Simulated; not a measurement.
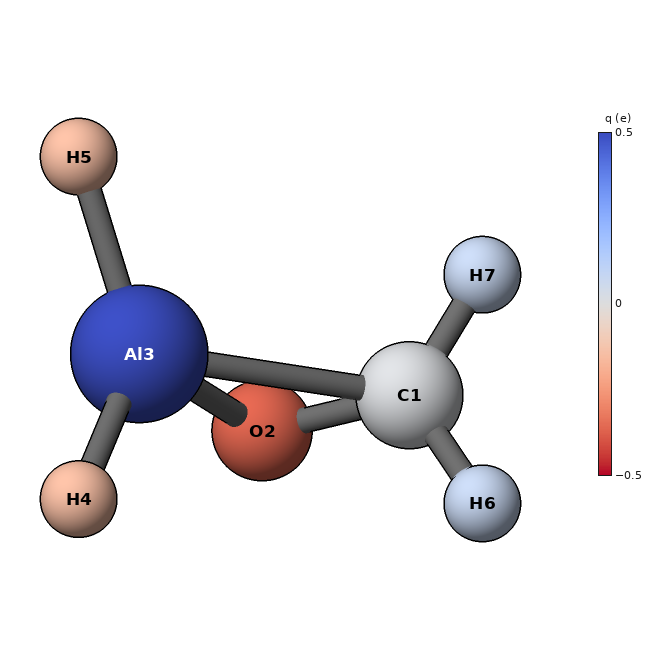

Atoms are coloured by their Mulliken charges. Charge 0, doublet. The geometry was computed by an optimisation with PBE-D4/def2-SVP. No frequency run is at hand to confirm it as a minimum. Properties computed with UKS PBE-D4/def2-SVP.

List the Mulliken charges.

```csv
atom,value (e)
C1,0.01
O2,−0.36
Al3,0.49
H4,−0.15
H5,−0.15
H6,0.08
H7,0.08
```

Mulliken values depend strongly on the basis set and can even reverse the polarity of a bond.

Timing: the run behind this (7 atoms in its input) needed 14 s of wall time on 2 threads of Arm Neoverse V2. The host was shared, so the time is rough. The program was a development build.
